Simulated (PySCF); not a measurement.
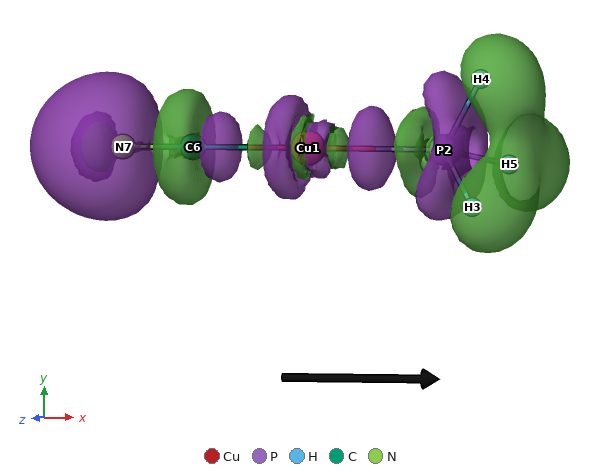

Figure. Cu(PH3)(CN) (CH3CuNP). Change of the electron density in a uniform field of 0.10 V/Å along +x (arrow), surfaces at ±0.0008 e/Å³ (purple: gain, green: loss).

Computed with PySCF, ωB97X/def2-SVPD, geometry: GFN2-xTB. This is a single-reference result, which may miss multireference character in this system. No frequency check shows the geometry to be a minimum. GFN2-xTB bond lengths at metals and heavier atoms can be off by up to 0.1 Å and shapes distorted, which carries into these values.

Cartesian coordinates (Å):

```
Cu1     -0.1615    0.0040    0.0002
P2       2.0760   -0.0043   -0.0001
H3       2.7891   -0.8682    0.8055
H4       2.7895    1.1308    0.3485
H5       2.7892   -0.2645   -1.1542
C6      -2.0574    0.0000   -0.0015
N7      -3.2111   -0.0070    0.0006
```

### What dipole is induced, and what polarisability does it imply?

The induced dipole is 0.43 D (along the field); α along this axis, from the fields in both directions, is 86 bohr³ (12.7 Å³).

### Which atoms gain and lose the most charge?

Electrons gather most on N7 (Hirshfeld charge changes by −0.013 e) and leave H3, H4 and H5 alike most (+0.004 e); 0.027 electrons are displaced in all.

Cost of the run: 63 s on 1 thread of Intel(R) Xeon(R) Processor @ 2.50GHz (Skylake/Cascade Lake), on a shared host, peak memory 0.63 GiB.
